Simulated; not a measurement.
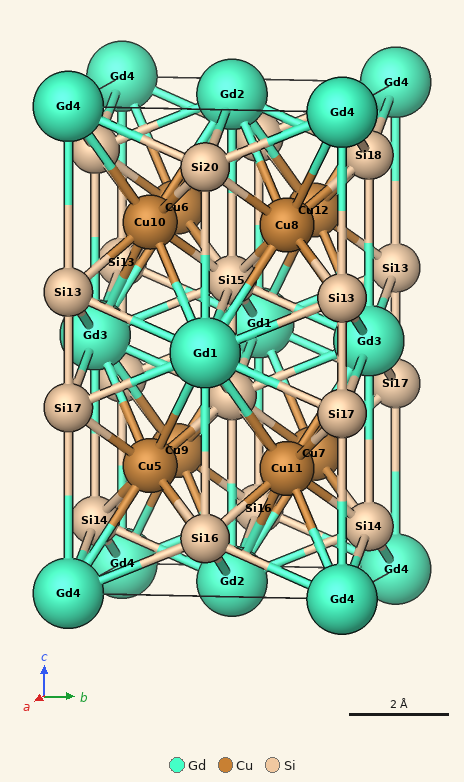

Figure 1. The structure as given in the input (ball-and-stick view of the cell of the calculation, seen slightly off an axis; atoms are numbered from 1 in the order of the input). An atom can appear more than once, as a periodic image.

## Run report: GdCu2Si2, single-point calculation

GdCu2Si2 (I4/mmm, 20 atoms in the cell), computed with DFT, PBE, plane waves, PAW, Ueff = 1 eV on Cu d.

The structure was built on a prototype by a generator; it need not be a known phase. The run did not end well. Figures and captions count atoms from 1; the log counts them from 0 in places.

The input
```yaml
crystal:
  lattice:
    - [4.0127241824, -4.0127241824, 0.0]
    - [-4.0127241824, -4.0127241824, 0.0]
    - [0.0, 0.0, -9.9665464474]
  atoms:
    - { symbol: Gd, position: [0.0, 0.5, 0.5], spin: 7.65 }
    - { symbol: Gd, position: [0.5, 0.5, 0.0], spin: 7.65 }
    - { symbol: Gd, position: [0.5, 1.0, 0.5], spin: 7.65 }
    - { symbol: Gd, position: [0.0, 1.0, 0.0], spin: 7.65 }
    - { symbol: Cu, position: [0.75, 0.25, 0.25] }
    - { symbol: Cu, position: [0.25, 0.25, 0.75] }
    - { symbol: Cu, position: [0.25, 0.75, 0.25] }
    - { symbol: Cu, position: [0.75, 0.75, 0.75] }
    - { symbol: Cu, position: [0.25, 0.25, 0.25] }
    - { symbol: Cu, position: [0.75, 0.25, 0.75] }
    - { symbol: Cu, position: [0.75, 0.75, 0.25] }
    - { symbol: Cu, position: [0.25, 0.75, 0.75] }
    - { symbol: Si, position: [0.0, 0.0, 0.6187276323] }
    - { symbol: Si, position: [0.5, 0.0, 0.1187276323] }
    - { symbol: Si, position: [0.5, 0.5, 0.6187276323] }
    - { symbol: Si, position: [0.0, 0.5, 0.1187276323] }
    - { symbol: Si, position: [0.0, 0.0, 0.3812723677] }
    - { symbol: Si, position: [0.5, 0.0, 0.8812723677] }
    - { symbol: Si, position: [0.5, 0.5, 0.3812723677] }
    - { symbol: Si, position: [0.0, 0.5, 0.8812723677] }
  symmetry: { detect: false }
basis:
  ecutwfc: "51.4 Ry"
  xc_grid: 2
kpoints:
  mp_grid: { grid: [4, 4, 2], shift: [0.5, 0.5, 0.5] }
hamiltonian:
  xc: pbe
  hubbard: { sites: [{ species: Cu, l: d, u_eff: 1.0 }], double_counting: amf }
scf:
  occupations: { method: gaussian, width: 0.05 }
  lower_state_search: "off"
output:
  forces: true
  eigenvalues: true
  stress: true
magnetization:
  spin_polarized: true
```

Machine: 8 threads of AMD EPYC 7571, 64 GiB of memory available, shared host.

Launched with:
```bash
dft run input.yaml --threads 8 --pin off --max-ram 14336MiB --backend cpu --events-out ev --progress --plain --runs-dir out
```

Output
```
Gd: projections on atomic orbitals take those of the free atom [Kr 4d10] 4f7 5s2 5p6 5d1 6s2, of charge +0.00 (hamiltonian.pseudopotentials.projection_atoms); the dataset's partial waves leave at most 2.5e-4 of an orbital's norm unspanned inside its sphere
Cu: projections on atomic orbitals take those of the free atom [Ne] 3s2 3p6 3d10 4s1, of charge +0.00 (hamiltonian.pseudopotentials.projection_atoms); the dataset's partial waves leave at most 2.0e-6 of an orbital's norm unspanned inside its sphere
Si: projections on atomic orbitals take those of the free atom [Ne] 3s2 3p2, of charge +0.00 (hamiltonian.pseudopotentials.projection_atoms); the dataset's partial waves leave at most 6.1e-8 of an orbital's norm unspanned inside its sphere
Engine: dft, x86_64-unknown-linux-gnu
Pseudopotentials: kind: paw
Pseudopotential: Gd, paw, valence charge 18, recommended cutoff 420 eV (normal), Gd.paw
Pseudopotential: Cu, paw, valence charge 19, recommended cutoff 420 eV (normal), Cu.paw
Pseudopotential: Si, paw, valence charge 4, recommended cutoff 420 eV (normal), Si.paw
Functional definition: PBE
  parameter kappa = 0.804
  parameter beta = 0.06672455060314922
  exchange = pbe_x(kappa = kappa, mu = beta*pi^2/3)
  correlation = pbe_c(beta = beta)
Crystal: 20 atoms, lattice volume = 320.962 Å³
Basis set: ecut = 699.3326265218916 eV, 13523 PW (Γ), exchange–correlation on 100×100×180 points (8 copies of the dense FFT grid, shifted against one another)
Bands: 172, of which v1, the nominal top of the filled ones, is band 128 counted from 1 (127 counted from 0)
Symmetry: 1 space group operations
k-points: 16 of 32 (time reversal used)
Non-local potential: Gd, projectors of the file, l = 0: 3, l = 1: 2, l = 2: 2, l = 3: 3
Non-local potential: Cu, projectors of the file, l = 0: 3, l = 1: 2, l = 2: 3, l = 3: 1
Non-local potential: Si, projectors of the file, l = 0: 2, l = 1: 2, l = 2: 2
PAW form: soft (Blöchl's): semilocal exchange-correlation on the pseudo side does not see the compensation charge
PAW one-centre angular grid: Gd, 590 points (default); XC on 64 Gauss nodes
PAW one-centre angular grid: Cu, 590 points (default); XC on 64 Gauss nodes
PAW one-centre angular grid: Si, 110 points (default); XC on 64 Gauss nodes
Initial density: superposition of atomic densities (chi_scale 0.1, normalization cell, long waves kept (reshape's long-wave potential 0.00 eV rms))
Starting moments: Σ|m| = 30.6 μB on 4 of 20 sites
Initial wavefunctions: pseudopotential atomic-orbital guess
Functional: x = pbe(κ = 0.804, μ = 0.2195149727645171), c = pbe(β = 0.06672455060314922)
SCF iter   1: F=—  HF=-95564.686522 eV  |F-HF|=—  |Δ(HF+E_count)|=         —  Δρ=7.33e-1 (↑5.27e-1 ↓7.33e-1)  dr2=5.17e3  dr2_m=1.19e2  M=4.602 μB ∫|m|=5.302 μB  β_m=0.02  ethr=3.10e-3  ⟨swp⟩=5.5  Hψ=20404  notcnv=0  defer=79
Mixer restart at iter 1: flushing history
preconditioner: auto → Kerker (q_TF=auto, 2.627 Å⁻¹)  [metal: Δε(μ)=0.023 eV  Ē_g=8.627 eV  σ=0.050 eV  W_gap=0.25  n_scr=108 (ndim 8)  ℏωp=28.1 eV  f_vac=0.000  D(μ)=27.27/eV (n_scr^D=312)]
spin=Collinear: Kerker preconditioning applied to the charge; magnetization (m = ρ↑ − ρ↓) channel mixes plain (no charge-response kernel on spin).
SCF iter   2: F=—  HF=-95466.930910 eV  |F-HF|=—  |Δ(HF+E_count)|=    9.78e1  Δρ=3.79e-1 (↑3.43e-1 ↓3.79e-1)  dr2=1.71e3  dr2_m=1.49e1  M=15.348 μB ∫|m|=16.001 μB  β_m=0.05  ethr=3.10e-3  ⟨swp⟩=3.0  Hψ=10232  notcnv=0  defer=844
Mixer restart at iter 2: flushing history
SCF iter   3: F=—  HF=-95439.830462 eV  |F-HF|=—  |Δ(HF+E_count)|=    2.71e1  Δρ=2.11e-1 (↑1.48e-1 ↓2.11e-1)  dr2=1.32e2  dr2_m=6.56e1  M=28.878 μB ∫|m|=30.190 μB  β_m=0.14  ethr=3.10e-3  ⟨swp⟩=3.9  Hψ=11312  notcnv=0  defer=816
Mixer restart at iter 3: flushing history
```

What the run reported

| quantity | value |
| --- | --- |
| outcome | stopped at the time limit |
| space group (tolerance 0.01 Å) | I4/mmm (139) |
| wall time | 56 s (CPU time 7.2 min) |
| peak memory | 6.1 GiB |

Diagnosis

Settings chosen away from the usual ones: hamiltonian.hubbard set to {"sites": [{"species": "Cu", "l": "d", "u_eff": 1.0}], "double_counting": "amf"}; basis.ecutwfc set to 51.4 Ry (from 420); crystal.symmetry set to {"detect": false}. The run was cut off by its time limit, so the output is incomplete.
